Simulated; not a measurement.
A series of calculations on Si₂H₇F

**1. Relaxation**

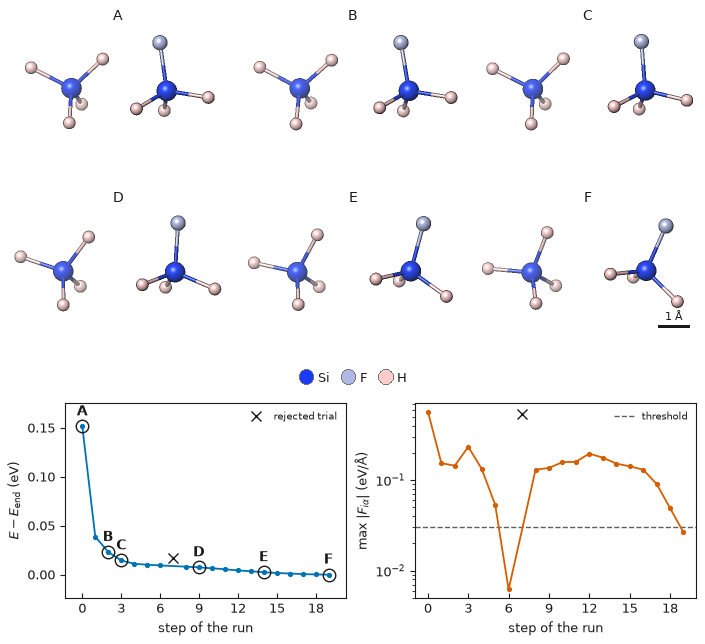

Frames of a relaxation of Si2H7F, marked on the history of the run. A ball-and-stick model, seen at a tilt.

The run was meant to prepare an end point of a later path (reaction) calculation, from a guessed geometry; whether the relaxed structure still is that end point isn't judged here.

Level of theory: RKS PBE0-D4/6-31G*.

Input
```yaml
crystal:
  periodic: [false, false, false]
  atoms:
    - { symbol: Si, position_ang: [0.359227, -0.01102, -0.082434] }
    - { symbol: F, position_ang: [0.708847, 0.006818, 1.480878] }
    - { symbol: H, position_ang: [1.645395, 0.027949, -0.828778] }
    - { symbol: H, position_ang: [-0.447873, 1.178805, -0.45826] }
    - { symbol: H, position_ang: [-0.364513, -1.258053, -0.430315] }
    - { symbol: Si, position_ang: [-2.793905, 0.010154, 1.265639] }
    - { symbol: H, position_ang: [-2.917353, -0.896788, 0.094266] }
    - { symbol: H, position_ang: [-3.69053, -0.472651, 2.352144] }
    - { symbol: H, position_ang: [-3.207108, 1.38175, 0.863905] }
    - { symbol: H, position_ang: [-1.404687, 0.033037, 1.743855] }
basis:
  gaussian: { orbitals: "6-31G*" }
hamiltonian:
  xc: pbe0
  dispersion: d4
relax:
  f_tol: 0.03
  max_steps: 50
```

Run as
```bash
dft run input.yaml --threads 1 --pin off --max-ram 2048MiB --backend cpu --events-out ev --progress --plain --runs-dir out
```

### Describe the path.

The energy falls by 0.151 eV in 18 accepted moves (19 points after the start). The largest force component goes from 0.57 to 0.027 eV/Å. The line search rejected the trial step at point 7 of the run, counted from 0. The forces were under the threshold at step 6 (counted from 0), but the run went on from there. The largest move after the best rigid fit is that of F2, 1.23 Å. By element the largest moves are F 1.23 Å, H 0.88 Å, Si 0.34 Å. Some distances before and after: Si1–Si6 3.429 → 4.074 Å, Si6–H10 1.469 → 1.489 Å, Si1–F2 1.602 → 1.611 Å. From step 0 to 2: H5 moves most (0.32 Å), energy −0.128 eV. From step 2 to 3: F2 moves most (0.20 Å), energy −0.009 eV. From step 3 to 9: H atoms move most (0.24 Å), energy −0.007 eV. From step 9 to 14: F2 moves most (0.36 Å), energy −0.005 eV. From step 14 to 19: F2 moves most (0.26 Å), energy −0.002 eV.

| step | E − E(0), eV | largest force component, eV/Å | note |
| --- | --- | --- | --- |
| 0 | 0.0000 | 0.5704 |  |
| 1 | -0.1126 | 0.1538 |  |
| 2 | -0.1283 | 0.1444 |  |
| 3 | -0.1369 | 0.2337 |  |
| 4 | -0.1403 | 0.1330 |  |
| 5 | -0.1412 | 0.0535 |  |
| 6 | -0.1420 | 0.0062 |  |
| 7 | -0.1348 | 0.5360 | rejected |
| 8 | -0.1433 | 0.1301 |  |
| 9 | -0.1440 | 0.1364 |  |
| 10 | -0.1449 | 0.1578 |  |
| 11 | -0.1459 | 0.1594 |  |
| 12 | -0.1471 | 0.1962 |  |
| 13 | -0.1479 | 0.1773 |  |
| 14 | -0.1490 | 0.1523 |  |
| 15 | -0.1497 | 0.1419 |  |
| 16 | -0.1502 | 0.1306 |  |
| 17 | -0.1508 | 0.0909 |  |
| 18 | -0.1512 | 0.0492 |  |
| 19 | -0.1514 | 0.0265 |  |

**2. Relaxation**

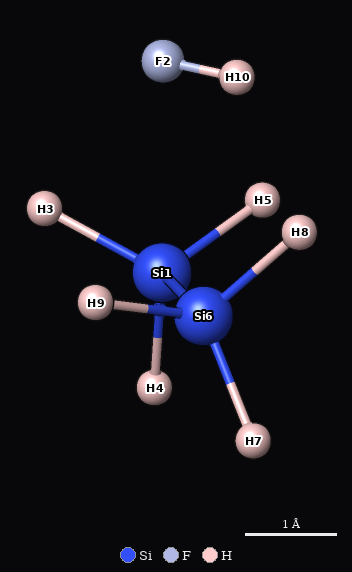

Starting structure of Si$_{2}$H$_{7}$F. A ball-and-stick model, seen from a free direction.

The run was meant to prepare an end point of a later path (reaction) calculation, from a guessed geometry; whether the relaxed structure still is that end point isn't judged here.

Level of theory: RKS PBE0-D4/6-31G*.

The input:
```yaml
crystal:
  periodic: [false, false, false]
  atoms:
    - { symbol: Si, position_ang: [-0.448875, 0.03465, -0.420566] }
    - { symbol: F, position_ang: [0.009388, -0.061788, 2.336309] }
    - { symbol: H, position_ang: [0.514552, 1.098935, -0.042368] }
    - { symbol: H, position_ang: [-0.708954, 0.173997, -1.886577] }
    - { symbol: H, position_ang: [0.159244, -1.310254, -0.222284] }
    - { symbol: Si, position_ang: [-2.392986, 0.185176, 0.714178] }
    - { symbol: H, position_ang: [-3.582756, -0.034515, -0.157914] }
    - { symbol: H, position_ang: [-2.476789, -0.872063, 1.777749] }
    - { symbol: H, position_ang: [-2.549713, 1.497128, 1.399192] }
    - { symbol: H, position_ang: [-0.635611, -0.711264, 2.503181] }
basis:
  gaussian: { orbitals: "6-31G*" }
hamiltonian:
  xc: pbe0
  dispersion: d4
relax:
  f_tol: 0.03
  max_steps: 50
```

Command:
```bash
dft run input.yaml --threads 1 --pin off --max-ram 2048MiB --backend cpu --events-out ev --progress --plain --runs-dir out
```

Q: Where does the relaxation end?

A: H10 moves most after the best rigid fit: 0.49 Å. Largest moves by element: H 0.49 Å, F 0.27 Å, Si 0.10 Å. Some distances before and after: Si1–Si6 2.256 → 2.344 Å. After 14 accepted moves (17 points after the start) the energy has fallen by 2.19 kcal/mol. Largest force component: 1 eV/Å at the start, 0.018 eV/Å at the end. The line search rejected the trial steps at points 7, 9, 10 of the run, counted from 0. The forces were under the threshold at step 14 (counted from 0), but the run went on from there. Cost: 52 s on 1 thread of Arm Neoverse V1, on a shared host, peak memory 0.13 GiB.

Final geometry:

```xyz
10

Si   -0.4654    0.0254   -0.4720
F    -0.0687    0.0347    2.5743
H     0.4386    1.1707   -0.1859
H    -0.7056   -0.0266   -1.9444
H     0.2350   -1.2390   -0.0972
Si   -2.4911    0.2113    0.6928
H    -3.6455    0.2163   -0.2532
H    -2.6781   -0.9573    1.6038
H    -2.5467    1.4556    1.5051
H    -0.1851   -0.8910    2.5776
```

The end point in the same view:

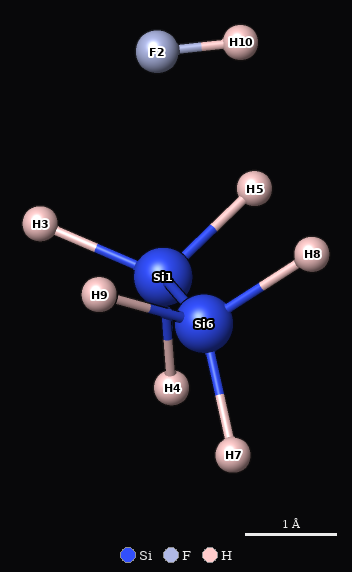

**3. Path**

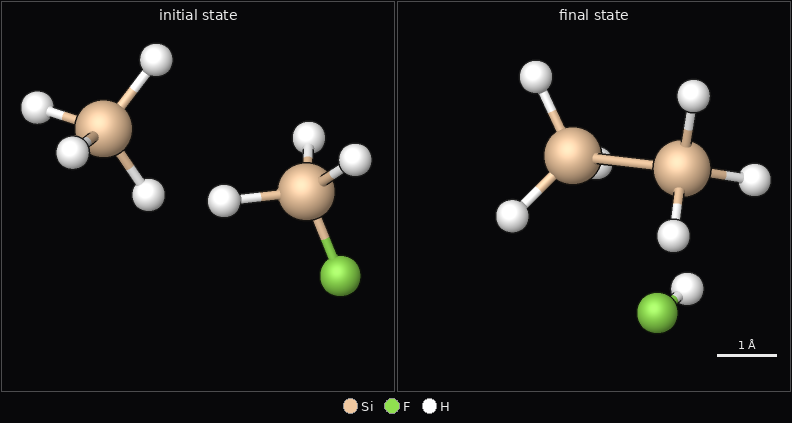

The two relaxed end points of a path for Si2H7F, made up at the start of SiH3F and SiH₄. A ball-and-stick model, seen at a tilt.

Computed with RKS PBE0-D4/6-31G* in the program.

Settings: 7 movable images; climbing image; force threshold 0.05 eV/Å; iteration limit 60.

Start:
```xyz
10

Si    0.6799    0.0314   -0.1361
F     1.8287    0.1376    0.9888
H     1.3151    0.1091   -1.4797
H    -0.2775    1.1552    0.0346
H    -0.0323   -1.2641    0.0117
Si   -3.1256   -0.0332    1.3165
H    -2.9866   -0.9589    0.1589
H    -4.4394   -0.2612    1.9791
H    -3.0466    1.3731    0.8377
H    -2.0282   -0.2889    2.2894
```

End:
```xyz
10

Si   -0.4269   -0.2335   -0.4181
F    -0.1398    0.4474    2.5638
H     0.5041    0.9242   -0.3558
H    -0.6156   -0.6076   -1.8508
H     0.2168   -1.3988    0.2581
Si   -2.4858    0.2582    0.5890
H    -3.6047    0.0798   -0.3826
H    -2.7445   -0.6720    1.7284
H    -2.5288    1.6536    1.1008
H    -0.2872   -0.4511    2.7681
```

> Predict the minimum-energy path and its barrier.

Forward barrier 270.1 kJ/mol, backward barrier 154.1 kJ/mol, with image 4 at the top; the reaction energy is +116.0 kJ/mol. Breaking: Si1–F2 (1.61 → 1.92 at the top → 3.07 Å), Si6–H10 (1.49 → 1.82 at the top → 3.18 Å). Forming: F2–H10 (4.09 → 1.17 at the top → 0.93 Å), Si1–Si6 (4.07 → 2.58 at the top → 2.34 Å). The band is converged. At the top, the vibrational analysis gives one imaginary mode (1129i cm⁻¹), as a transition state must have.

Energies of the converged images:

| image | path (Å) | E (kJ/mol) |
| --- | --- | --- |
| 0 | 0.00 | 0.0 |
| 1 | 1.22 | 0.8 |
| 2 | 2.45 | 3.4 |
| 3 | 3.67 | 55.7 |
| 4 | 4.90 | 270.1 |
| 5 | 5.89 | 156.2 |
| 6 | 6.88 | 120.4 |
| 7 | 7.88 | 117.4 |
| 8 | 8.87 | 116.0 |

The geometry at the top of the path:

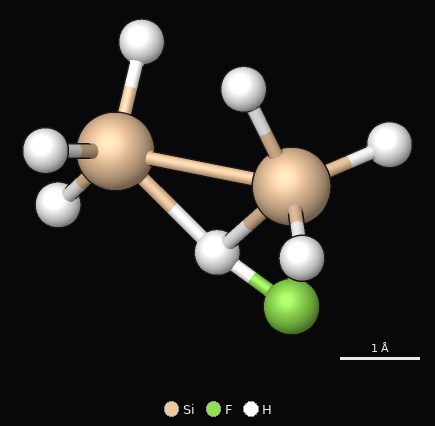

Limits of the set-up: the start holds two separate molecules, 2.9 Å apart at their closest, whose relative position is a soft coordinate.

The run took 5.9 min on 1 thread of Arm Neoverse V1, with other jobs on the host, peak memory 0.14 GiB.
